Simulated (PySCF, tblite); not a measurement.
# C₆H₁₂GeO₂: geometry, infrared bands and NMR shifts

Aim: predict the infrared bands and NMR shifts of C₆H₁₂GeO₂ (`C[C@]1(C(=O)O)C[C@@H]([GeH3])C1`).

The runs use tblite 0.8.0 and PySCF 2.14.0, with density-fitted response routines of our own; the level of theory stands in each step. All values are computed, except where a source is named. Atoms count from 0, in the outputs and in this text.

## (1) Starting geometry

21 atoms, charge 0, multiplicity 1; geometry from: force field or distance geometry start.

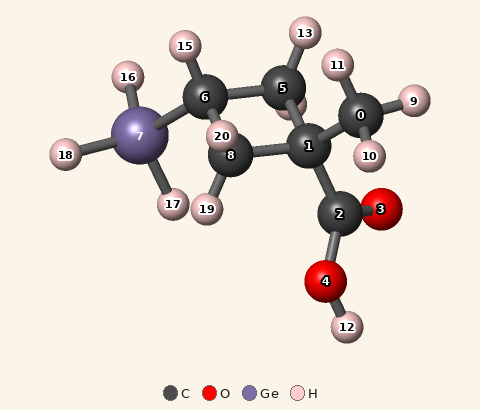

As it starts; carbon dark grey, oxygen red, germanium purple, hydrogen pink, atoms numbered; sticks join atoms by distance.

## (2) Relaxing the molecule with GFN2-xTB

Job settings and geometry (Å):

```
{"job": {"kind": "relax", "xc": "GFN2-xTB", "basis": "xTB"}, "charge": 0, "multiplicity": 1}
C      1.178900    -1.419100     1.420300
C      0.559500    -0.272100     0.579100
C      1.370200     0.995100     0.728600
O      1.114800     1.810200     1.656200
O      2.426300     1.248200    -0.126100
C     -0.949500    -0.093400     0.814400
C     -1.211300    -0.493600    -0.634400
Ge    -1.986500     0.952900    -1.692800
C      0.290600    -0.676100    -0.868200
H      1.181800    -1.136100     2.500200
H      2.207800    -1.619800     1.086600
H      0.574000    -2.353400     1.312200
H      2.982900     2.089200    -0.024700
H     -1.376000    -0.822800     1.532600
H     -1.250200     0.961900     1.046800
H     -1.777400    -1.451100    -0.700000
H     -3.440600     1.218400    -1.213400
H     -1.142900     2.225900    -1.519200
H     -2.003800     0.538300    -3.184800
H      0.701900     0.037500    -1.615300
H      0.540400    -1.723100    -1.098700
```

Launch:

```
OMP_NUM_THREADS=1 python probes_run.py task.json out
```

One launch serves the whole session: the jobs run in the order shown.

Output:

```text
step      E/eV     max force
  0    -788.97769    4.265
  1    -789.15625    4.690
  2    -789.32370    0.912
  3    -789.38487    0.692
  4    -789.46960    0.593
  5    -789.48983    0.321
  6    -789.51974    0.344
  7    -789.52794    0.257
  8    -789.53239    0.137
  9    -789.53438    0.102
 10    -789.53667    0.127
 11    -789.53862    0.107
 12    -789.54038    0.080
 13    -789.54174    0.079
 14    -789.54296    0.076
 15    -789.54413    0.083
 16    -789.54527    0.082
 17    -789.54632    0.079
 18    -789.54722    0.073
 19    -789.54793    0.050
 20    -789.54851    0.047
 21    -789.54902    0.054
 22    -789.54951    0.063
 23    -789.54995    0.060
 24    -789.55030    0.040
 25    -789.55055    0.040
 26    -789.55079    0.036
 27    -789.55104    0.048
 28    -789.55136    0.066
 29    -789.55170    0.070
 30    -789.55204    0.053
 31    -789.55235    0.048
 32    -789.55265    0.040
 33    -789.55294    0.049
 34    -789.55322    0.053
 35    -789.55347    0.039
 36    -789.55368    0.033
 37    -789.55387    0.034
 38    -789.55411    0.044
 39    -789.55439    0.053
 40    -789.55470    0.042
 41    -789.55499    0.038
 42    -789.55529    0.044
 43    -789.55563    0.060
 44    -789.55601    0.064
 45    -789.55642    0.054
 46    -789.55686    0.055
 47    -789.55734    0.050
 48    -789.55791    0.075
 49    -789.55860    0.083
 50    -789.55946    0.070
 51    -789.56058    0.089
 52    -789.56207    0.125
 53    -789.55718    0.917
 54    -789.56433    0.166
 55    -789.56553    0.086
 56    -789.56719    0.530
 57    -789.56875    0.208
 58    -789.57051    0.106
 59    -789.57475    0.384
 60    -789.57719    0.200
 61    -789.57945    0.414
 62    -789.58131    0.285
 63    -789.58366    0.195
 64    -789.58548    0.276
 65    -789.58795    0.322
 66    -789.58992    0.300
 67    -789.59258    0.403
 68    -789.59378    0.193
 69    -789.59665    0.442
 70    -789.59880    0.233
 71    -789.60109    0.174
 72    -789.60398    0.286
 73    -789.60530    0.121
 74    -789.60708    0.100
 75    -789.60948    0.248
 76    -789.61209    0.158
 77    -789.61600    0.214
 78    -789.61941    0.186
 79    -789.62104    0.260
 80    -789.62252    0.125
 81    -789.62384    0.114
 82    -789.62651    0.120
 83    -789.62714    0.082
 84    -789.62818    0.077
 85    -789.62896    0.057
 86    -789.62970    0.086
 87    -789.63032    0.058
 88    -789.63086    0.133
 89    -789.63134    0.053
 90    -789.63187    0.064
 91    -789.63257    0.056
 92    -789.63320    0.048
 93    -789.63369    0.032
 94    -789.63391    0.025
 95    -789.63404    0.022
 96    -789.63415    0.021
 97    -789.63428    0.021
 98    -789.63439    0.020
 99    -789.63446    0.019
100    -789.63452    0.023
101    -789.63456    0.028
102    -789.63461    0.030
103    -789.63468    0.021
104    -789.63475    0.018
105    -789.63483    0.021
106    -789.63490    0.025
107    -789.63500    0.032
108    -789.63511    0.027
109    -789.63520    0.017
110    -789.63525    0.015
111    -789.63528    0.014
112    -789.63533    0.017
113    -789.63540    0.021
114    -789.63550    0.022
115    -789.63558    0.020
116    -789.63564    0.019
117    -789.63571    0.018
118    -789.63583    0.029
119    -789.63605    0.038
120    -789.63638    0.037
121    -789.63671    0.035
122    -789.63693    0.032
123    -789.63708    0.030
124    -789.63723    0.024
125    -789.63737    0.027
126    -789.63748    0.024
127    -789.63756    0.018
128    -789.63764    0.022
129    -789.63775    0.024
130    -789.63790    0.022
131    -789.63803    0.024
132    -789.63815    0.027
133    -789.63834    0.031
134    -789.63857    0.037
135    -789.63888    0.041
136    -789.63921    0.055
137    -789.63971    0.056
138    -789.64046    0.060
139    -789.64123    0.076
140    -789.64195    0.087
141    -789.64272    0.079
142    -789.64265    0.153
143    -789.64473    0.078
144    -789.64587    0.072
145    -789.64793    0.109
146    -789.64888    0.083
147    -789.65061    0.081
148    -789.65361    0.160
149    -789.65450    0.163
150    -789.65665    0.244
151    -789.65938    0.127
152    -789.66166    0.082
153    -789.66521    0.141
154    -789.66775    0.190
155    -789.67314    0.233
156    -789.68116    0.230
157    -789.67693    0.441
158    -789.69323    0.469
159    -789.69895    0.223
160    -789.70582    0.157
161    -789.71191    0.206
162    -789.71674    0.146
163    -789.72109    0.137
164    -789.72573    0.171
165    -789.72936    0.151
166    -789.73261    0.123
167    -789.73527    0.157
168    -789.73734    0.114
169    -789.73916    0.123
170    -789.74122    0.095
171    -789.74362    0.114
172    -789.74622    0.125
173    -789.74909    0.140
174    -789.75125    0.137
175    -789.75305    0.102
176    -789.75480    0.106
177    -789.75641    0.080
178    -789.75745    0.064
179    -789.75802    0.058
180    -789.75848    0.037
181    -789.75896    0.037
182    -789.75935    0.040
183    -789.75957    0.030
184    -789.75972    0.032
185    -789.75987    0.030
186    -789.76003    0.026
187    -789.76015    0.026
188    -789.76024    0.023
189    -789.76031    0.021
190    -789.76037    0.016
191    -789.76040    0.012
192    -789.76042    0.010
193    -789.76044    0.010
```

Along the way: (not every step is listed)

```
step  energy from step 0 (eV)  largest force (eV/Å)
   0                   0.0000                4.2652
   1                  -0.1786                4.6903
   2                  -0.3460                0.9123
   3                  -0.4072                0.6916
   4                  -0.4919                0.5926
   5                  -0.5121                0.3213
   6                  -0.5420                0.3444
   7                  -0.5502                0.2571
   8                  -0.5547                0.1369
  26                  -0.5731                0.0356
  44                  -0.5783                0.0644
  62                  -0.6036                0.2846
  80                  -0.6448                0.1250
  98                  -0.6567                0.0201
 116                  -0.6579                0.0191
 134                  -0.6609                0.0369
 152                  -0.6840                0.0817
 170                  -0.7635                0.0950
 188                  -0.7825                0.0228
 189                  -0.7826                0.0207
 190                  -0.7827                0.0162
 191                  -0.7827                0.0116
 192                  -0.7827                0.0105
 193                  -0.7827                0.0098
```

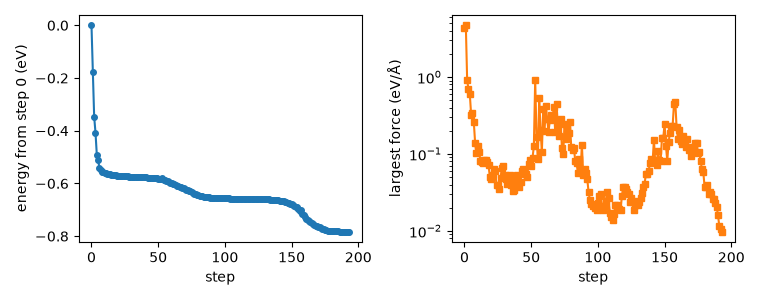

Energy and largest force along the relaxation.

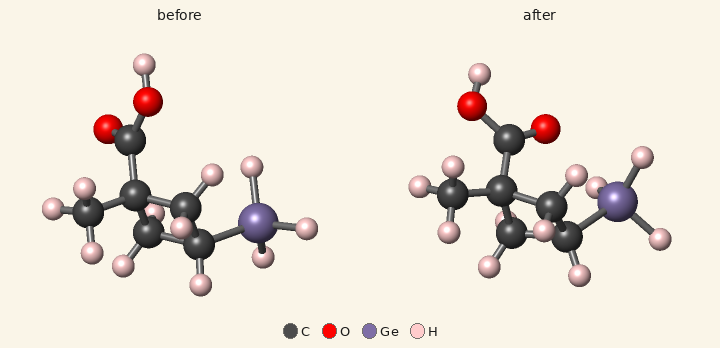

Before and after, at one scale.

Distances of close pairs at the start and the end, largest changes first:

```
   bond  before (Å)  after (Å)  change (Å)
Ge7–H16       1.554      1.490      -0.064
  C2–O3       1.261      1.208      -0.053
  C2–O4       1.382      1.333      -0.049
Ge7–H17       1.537      1.489      -0.048
 O4–H12       1.014      0.971      -0.042
 C6–Ge7       1.953      1.989      +0.037
Ge7–H18       1.549      1.515      -0.034
  C0–C1       1.551      1.518      -0.034
```

The next job starts from the end point, and lists it.

## (3) Infrared spectrum with GFN2-xTB

Job settings and geometry (Å):

```
{"job": {"kind": "ir", "xc": "GFN2-xTB", "basis": "xTB"}, "charge": 0, "multiplicity": 1}
C      1.429372    -1.311917     1.354532
C      0.556414    -0.410898     0.500650
C      1.042261     1.007672     0.442755
O      0.494387     1.882646    -0.184872
O      2.147028     1.250840     1.147554
C     -0.962871    -0.407279     0.788058
C     -1.235695    -0.492944    -0.719227
Ge    -1.754734     1.233932    -1.559527
C      0.231243    -0.887753    -0.933442
H      1.488154    -0.934357     2.372906
H      2.437304    -1.363028     0.948267
H      1.012836    -2.316551     1.378942
H      2.398576     2.185236     1.063355
H     -1.266678    -1.298723     1.335038
H     -1.339834     0.476887     1.301873
H     -1.950580    -1.267407    -0.999979
H     -2.121111     2.280532    -0.564632
H     -0.748786     1.738128    -2.535120
H     -3.010864     0.983157    -2.367696
H      0.764364    -0.369752    -1.730513
H      0.380294    -1.961479    -1.039394
```

Output:

```text
mode    cm-1     km/mol
  1     -10.5      1.87
  2     113.0      7.97
  3     133.9      0.11
  4     206.4      0.17
  5     212.1      2.36
  6     244.2      0.21
  7     252.5      2.83
  8     283.6      0.12
  9     347.0      2.21
 10     360.4     12.76
 11     412.6      9.14
 12     506.7     17.33
 13     527.5     93.79
 14     568.1     67.86
 15     577.1     27.17
 16     628.1    106.75
 17     672.1     55.49
 18     736.4     92.88
 19     776.6    284.51
 20     801.2     55.39
 21     851.8    188.71
 22     864.6      0.21
 23     900.4    124.63
 24     932.6      7.53
 25     960.5      9.30
 26     977.3     10.41
 27    1035.4      1.83
 28    1043.5      0.41
 29    1063.9      0.99
 30    1073.1      0.93
 31    1135.0    324.28
 32    1155.7      1.58
 33    1198.0     48.42
 34    1215.8      1.23
 35    1220.7     29.49
 36    1236.8      0.19
 37    1239.7      0.26
 38    1272.9     49.93
 39    1315.6     95.08
 40    1410.7      6.02
 41    1465.8      0.84
 42    1474.9      1.84
 43    1490.9      2.33
 44    1492.0     10.34
 45    1743.4    445.29
 46    1911.4    375.25
 47    2051.2    314.34
 48    2107.5    438.54
 49    2948.9     50.03
 50    2976.8     30.51
 51    2978.0     27.66
 52    2993.2     43.52
 53    2995.8     54.17
 54    3032.9     33.85
 55    3035.2     28.03
 56    3041.8     19.18
 57    3426.7     34.09
```

The strongest bands and the atoms that carry them (share of the mass-weighted mode):

```
cm⁻¹  km/mol                         atoms
 777   284.5  H16 37 %, H17 37 %, H18 18 %
 852   188.7  H16 36 %, H17 34 %, H18 28 %
 900   124.6  H18 48 %, H17 27 %, H16 24 %
1135   324.3    H12 38 %, O4 36 %, C2 11 %
1743   445.3              C2 62 %, O3 35 %
1911   375.2                      H18 91 %
2051   314.3            H16 49 %, H17 43 %
2108   438.5            H17 52 %, H16 46 %
```

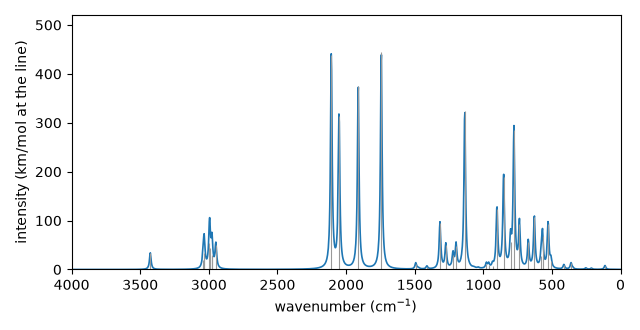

The infrared spectrum from these modes, unscaled. Lines are broadened to a width of 14 cm⁻¹ (Lorentzian).

## (4) Shielding tensors: PBE0/pcSseg-1

Same as in step 3 but for these lines:

```diff
@@ -1,2 +1,2 @@
-{"job": {"kind": "ir", "xc": "GFN2-xTB", "basis": "xTB"}, "charge": 0, "multiplicity": 1}
+{"job": {"kind": "nmr", "xc": "PBE0", "basis": "pcSseg-1"}, "charge": 0, "multiplicity": 1}
 C      1.429372    -1.311917     1.354532
```

With the program's defaults for keys left out, this is: GIAO PBE0/pcSseg-1 NMR shielding, non-relativistic, gas phase.

Output:

```text
coarse grid: 78520 points
cycle   1  E = -2462.1310891335  dE =  7.449e-01  |g| = 1.240e+00  |ddm| = 4.231e+00
cycle   2  E = -2461.8196541392  dE =  3.114e-01  |g| = 1.770e+00  |ddm| = 1.919e+00
cycle   3  E = -2462.3004815258  dE = -4.808e-01  |g| = 4.149e-01  |ddm| = 1.442e+00
cycle   4  E = -2462.3292383963  dE = -2.876e-02  |g| = 1.039e-01  |ddm| = 3.311e-01
cycle   5  E = -2462.3308599763  dE = -1.622e-03  |g| = 3.167e-02  |ddm| = 7.858e-02
cycle   6  E = -2462.3310260580  dE = -1.661e-04  |g| = 6.581e-03  |ddm| = 2.393e-02
cycle   7  E = -2462.3310328040  dE = -6.746e-06  |g| = 1.734e-03  |ddm| = 6.833e-03
final grid: 167168 points
cycle   8  E = -2462.3310133708  dE =  5.156e-07  |g| = 2.475e-03  |ddm| = 5.496e-03
cycle   9  E = -2462.3310113274  dE =  2.043e-06  |g| = 4.026e-03  |ddm| = 5.936e-03
cycle  10  E = -2462.3310146536  dE = -3.326e-06  |g| = 5.336e-04  |ddm| = 3.577e-03
cycle  11  E = -2462.3310147063  dE = -5.266e-08  |g| = 7.270e-05  |ddm| = 4.037e-04
cycle  12  E = -2462.3310147073  dE = -1.055e-09  |g| = 1.382e-05  |ddm| = 8.109e-05
cycle  13  E = -2462.3310147074  dE = -2.365e-11  |g| = 3.969e-06  |ddm| = 1.145e-05
converged SCF energy = -2462.3310147074

GIAO shielding tensors (ppm)
atom      isotropic    diamagn.    paramagn.     s11        s22        s33       span
  0 C      161.485     242.218     -80.733    142.854    158.429    183.173     40.318
  1 C      144.518     254.981    -110.463    135.472    145.531    152.551     17.078
  2 C       -1.070     251.041    -252.111   -104.818     25.792     75.815    180.634
  3 O      -69.348     405.990    -475.338   -255.471   -209.608    257.035    512.506
  4 O      122.510     390.252    -267.742    -14.305    155.358    226.479    240.784
  5 C      146.833     248.013    -101.180    131.340    141.154    168.005     36.664
  6 C      173.652     252.040     -78.388    166.790    174.742    179.424     12.634
  7 Ge    1500.580    2753.036   -1252.456   1347.642   1482.078   1672.021    324.379
  8 C      147.151     248.041    -100.890    131.987    141.228    168.240     36.253
  9 H       30.172      29.016       1.155     25.811     28.233     36.471     10.660
 10 H       30.224      29.003       1.221     26.024     28.103     36.546     10.522
 11 H       30.681      29.956       0.725     26.063     29.665     36.316     10.252
 12 H       25.602      30.373      -4.770     20.573     22.181     34.052     13.479
 13 H       29.295      32.454      -3.158     25.875     28.172     33.839      7.964
 14 H       29.480      31.759      -2.279     25.654     28.685     34.101      8.447
 15 H       29.710      32.131      -2.421     23.750     29.003     36.377     12.627
 16 H       27.741      29.167      -1.426     21.242     23.943     38.038     16.796
 17 H       27.726      29.177      -1.451     21.208     23.952     38.018     16.809
 18 H       27.823      28.620      -0.797     20.771     22.725     39.973     19.201
 19 H       29.487      31.768      -2.281     25.656     28.676     34.129      8.473
 20 H       29.296      32.459      -3.163     25.873     28.180     33.836      7.963
```

Run time: 69 s. Hardware: 1 thread of Arm Neoverse V1, shared host; peak memory 1.1 GiB.

The references, computed at this level on geometries of the same kind, shield at (ppm): 1H TMS 31.72, 13C TMS 186.9, 17O H2O 336.1, 73Ge GeMe4 1331. Their shielding less the atom's gives the shift. The references are single molecules in the gas phase, so shifts against H2O, NH3, PH3, H3PO4 or CFCl3 are not on the usual liquid scales and can be off by tens of ppm. Atoms listed in one row are averaged.

```
        atoms                            environment  σ (ppm)  δ (ppm)
           C2                 carboxylic acid carbon     -1.1    188.0
           C1  quaternary sp3 carbon α to a carbonyl    144.5     42.4
       C5, C8                      sp3 CH2 in a ring    147.0     39.9
           C0                          methyl carbon    161.5     25.4
           C6                    sp3 CH bonded to Ge    173.7     13.3
          H12    hydrogen on an acid hydroxyl oxygen    25.60     6.11
H16, H17, H18    hydrogen on a germanium bonded to C    27.76     3.95
     H13, H20       hydrogen on an sp3 CH2 in a ring    29.30     2.42
     H14, H19       hydrogen on an sp3 CH2 in a ring    29.48     2.23
          H15     hydrogen on an sp3 CH bonded to Ge    29.71     2.01
 H9, H10, H11            hydrogen on a methyl carbon    30.36     1.36
           O3                        carbonyl oxygen    -69.3    405.4
           O4                   acid hydroxyl oxygen    122.5    213.6
          Ge7             germanium bonded to C, 3 H     1501     -170
```

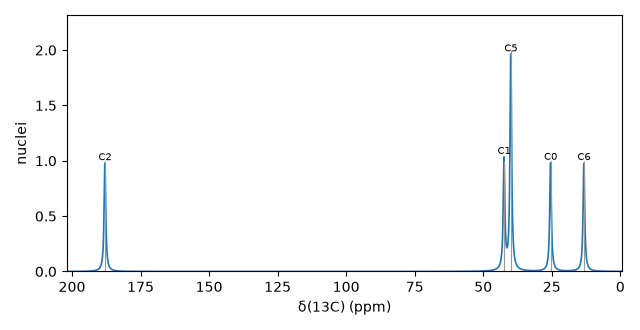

13C lines at the computed shifts, without couplings. Lines are broadened to a width of 0.70 ppm (Lorentzian).

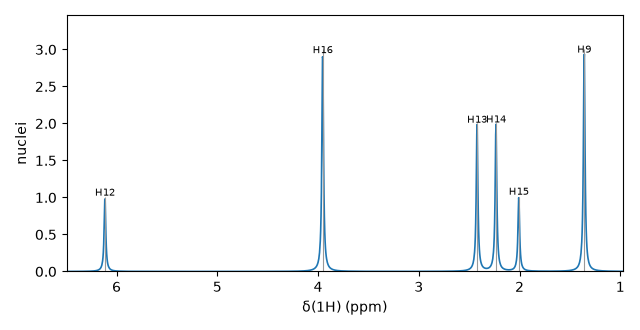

1H lines at the computed shifts, without couplings. Lines are broadened to a width of 0.02 ppm (Lorentzian).

The run also stored atomic charges by several schemes (e):

```
 atoms  Mulliken    IAO  Hirshfeld  ESP fit
    C0     -0.07  -0.42      -0.13    -0.64
    C1     -0.71  -0.01       0.01     0.48
    C2      0.64   0.53       0.23     0.61
    O3     -0.44  -0.47      -0.22    -0.53
    O4     -0.36  -0.47      -0.15    -0.59
C5, C8      0.02  -0.25      -0.07    -0.44
    C6     -0.56  -0.34      -0.10     0.20
   Ge7      0.36   0.49       0.27     0.13
```

ESP fit charges:

C0 -0.64; C1 0.48; C2 0.61; O3 -0.53; O4 -0.59; C5 -0.45; C6 0.20; Ge7 0.13; C8 -0.44; H9 0.16; H10 0.16; H11 0.16; H12 0.44; H13 0.13; H14 0.11; H15 0.02; H16 -0.03; H17 -0.03; H18 -0.12; H19 0.10; H20 0.13

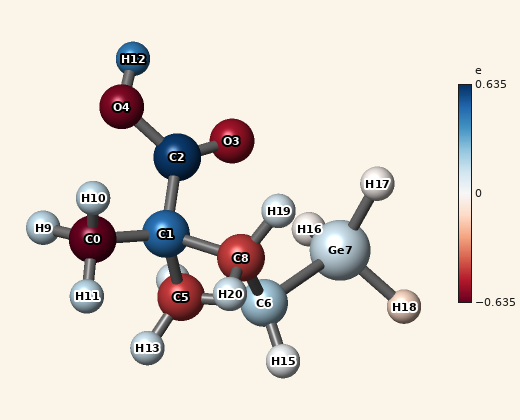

ESP fit charges, as colours on the atoms.

Mayer bond orders: C0–C1 1.06, C1–C2 0.89, C2–O3 1.87, C2–O4 1.17, C1–C5 0.95, C5–C6 0.99, C6–Ge7 0.83, C6–C8 0.99, C8–C1 0.95.

Ring of atoms C1, C5, C6, C8: NICS(0) 0.2, NICS(1) 0.4, NICS(1)zz 2.5 ppm (means of both faces).

The fields below are evaluated on a grid from the run's orbitals.

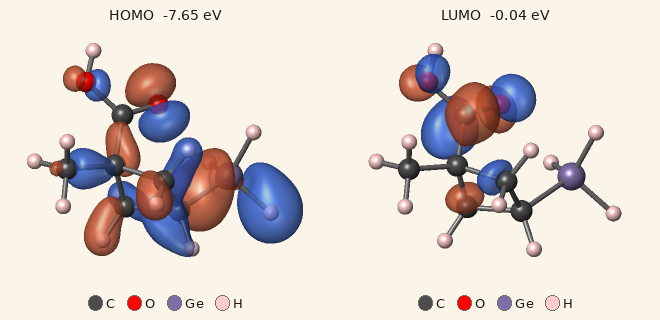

PBE0/pcSseg-1 orbitals near the gap, drawn at the value that encloses 70 % of each; the two colours are the two signs.

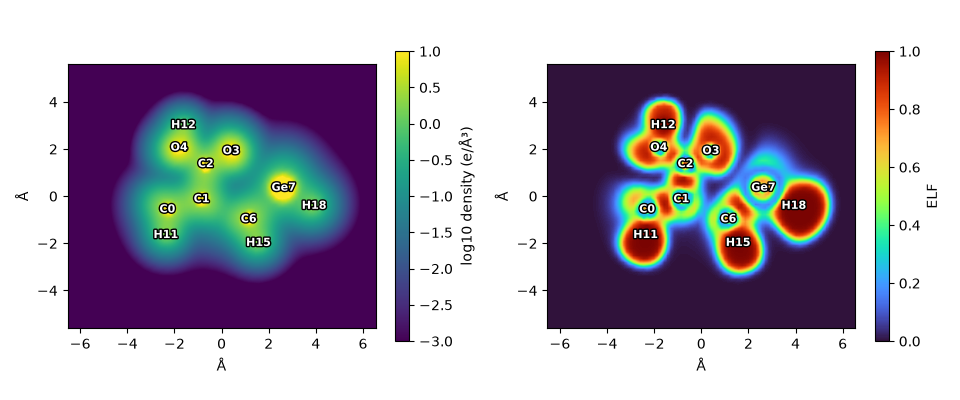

Density (left) and ELF (right) in a plane through or near 11 of the atoms.

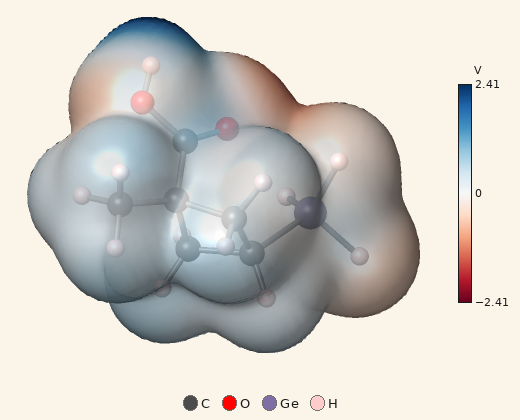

The potential that a unit positive charge feels on the 0.002 e/bohr³ surface, from -1.30 V near O3 to 2.41 V near H12.

## (5) Summary of results

| quantity | value |
| --- | --- |
| strongest single infrared mode (GFN2-xTB) | 1743 cm⁻¹, 445 km/mol |
| zero-point energy (GFN2-xTB) | 102.4 kcal/mol |
| 13C shifts against TMS (PBE0/pcSseg-1, means over atoms taken as alike) | 188.0, 42.4, 39.9, 25.4, 13.3 ppm |
| 1H shifts against TMS (PBE0/pcSseg-1, means over atoms taken as alike) | 6.11, 3.95, 2.42, 2.23, 2.01, 1.36 ppm |
| 17O shifts against H2O (PBE0/pcSseg-1) | 405.4, 213.6 ppm |
| 73Ge shifts against GeMe4 (PBE0/pcSseg-1) | -170 ppm |
| surface potential, least and greatest | -1.30 V and 2.41 V |

What this shows: Relaxing lowered the energy by 0.783 eV in 193 steps; the close pair that moved most is Ge7–H16, from 1.554 to 1.490 Å. The lowest mode is slightly imaginary (10i cm⁻¹), a soft motion within the noise of the Hessian, so the minimum is not strictly shown. The strongest single mode, at 1743 cm⁻¹, moves mainly C2 and O3. GFN2-xTB is a fitted tight-binding method: band positions and strengths are rough. Its intensities can rank the bands wrongly. C2 (carboxylic acid carbon) lies farthest downfield among carbon, at 188.0 ppm; it is a carbonyl in resonance with an O or N lone pair, the region of acids, esters and amides. At PBE0/pcSseg-1: The largest span, 513 ppm, is at O3, where the paramagnetic term is -475 ppm. Spin-orbit coupling is left out, which matters for shieldings and couplings at and beside the heavy atoms.
